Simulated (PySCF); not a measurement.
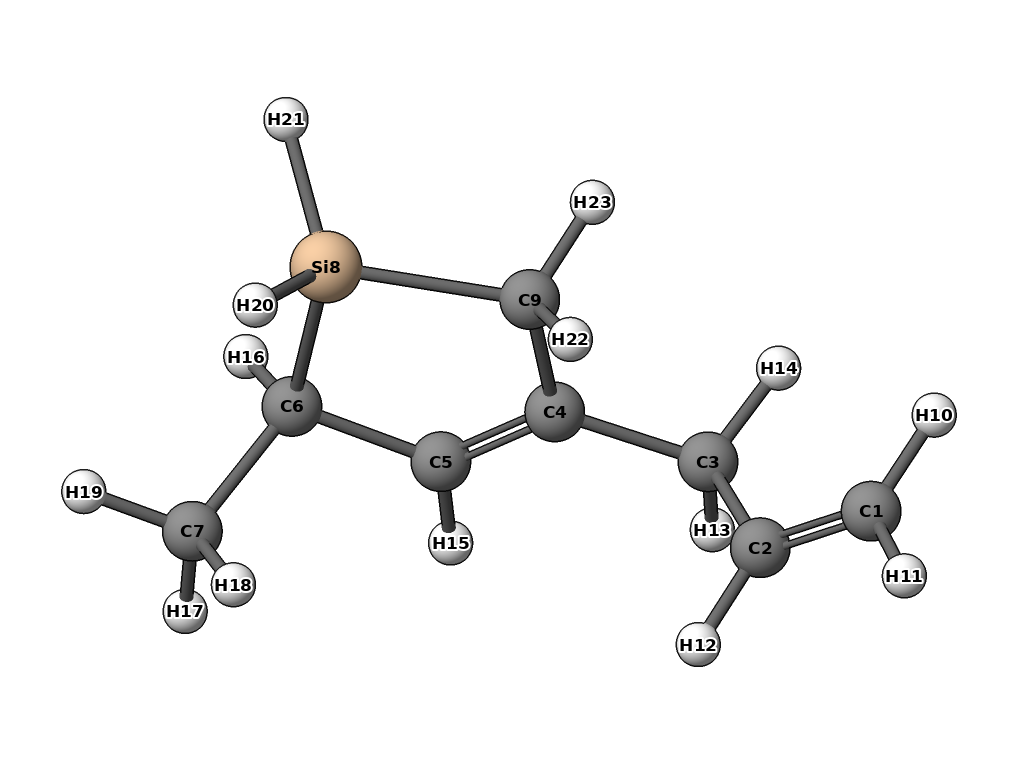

The questions are on Hirshfeld charges. The geometry was computed by an optimisation with GFN2-xTB. No frequency run is at hand to confirm it as a minimum. Method: PBE0/pcSseg-1, gas phase (PySCF 2.14.0).

Give the Hirshfeld charges atom by atom.

| atom | value (e) |
| --- | --- |
| C1 | −0.11 |
| C2 | −0.03 |
| C3 | −0.07 |
| C4 | 0.01 |
| C5 | −0.06 |
| C6 | −0.11 |
| C7 | −0.12 |
| Si8 | 0.35 |
| C9 | −0.17 |
| H10 | 0.04 |
| H11 | 0.04 |
| H12 | 0.04 |
| H13 | 0.05 |
| H14 | 0.04 |
| H15 | 0.04 |
| H16 | 0.03 |
| H17 | 0.04 |
| H18 | 0.03 |
| H19 | 0.04 |
| H20 | −0.08 |
| H21 | −0.08 |
| H22 | 0.03 |
| H23 | 0.04 |

The geometry is semi-empirical. Around Si such bond lengths and angles can be off by a tenth of an ångström or more and by several degrees, and values that hang on the shape move with them.

Run time: the PBE0/pcSseg-1 NMR shielding run behind this (23 atoms in its input) needed 1.9 min of wall time on one thread of Arm Neoverse N1, with a peak memory of 1.1 GiB. The host was shared, so the time is rough.
